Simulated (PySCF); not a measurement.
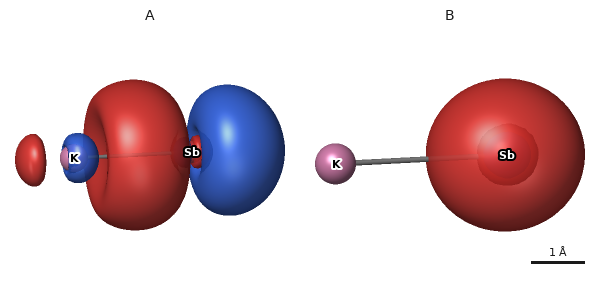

*KSb (triplet). Two frontier β-spin orbitals, each drawn at the value that holds 80 % of its norm (red and blue are the two phases), in no order; of a degenerate pair one member is drawn.*

Core potentials replace the inner electrons of Sb.

These are results of PBE0/def2-SVP, non-relativistic Hamiltonian with scalar-relativistic core potentials where named, at a bond length of 3.352 Å (PySCF), not measurements.

### Label each orbital by symmetry, say whether it is occupied, and order them by energy.

Orbital B: σ, occupied in this spin, −11.11 eV; almost wholly on Sb.
Orbital A: σ, occupied in this spin, −3.64 eV; mainly on Sb (70 %).
